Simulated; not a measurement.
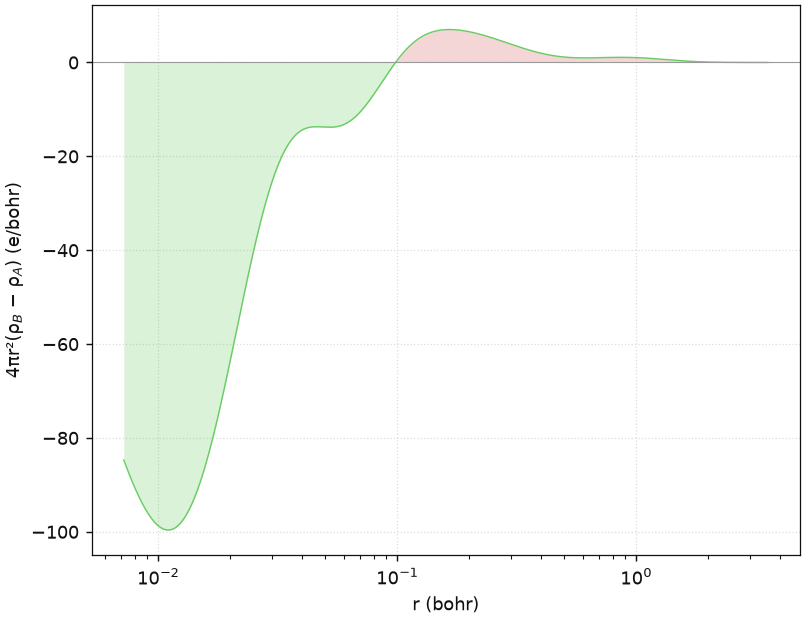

Two nuclei with the same 3 electrons, [He] 2s1 (high spin), were computed: Ac⁸⁶⁺; N⁴⁺. Level of theory: non-relativistic Kohn-Sham, exchange-only B88, spin-polarised, spherical densities, point nucleus. Computed with the in-house radial solver.

The plot shows the radial density of run B less that of run A; on the logarithmic r axis, areas aren't charges.

### Assign A and B and describe the change of the density.

A is Ac⁸⁶⁺; B is N⁴⁺. B holds 2.5 electrons more than A where the difference is positive (most at r = 0.17 bohr) and 2.5 electrons fewer where it is negative (most at r = 0.011 bohr), with no net change. The larger nuclear charge draws every shell in.

Cost: of two timed runs behind this, the shorter needed 0.09 s of wall time and the longer 0.12 s, on one thread (processor not recorded).
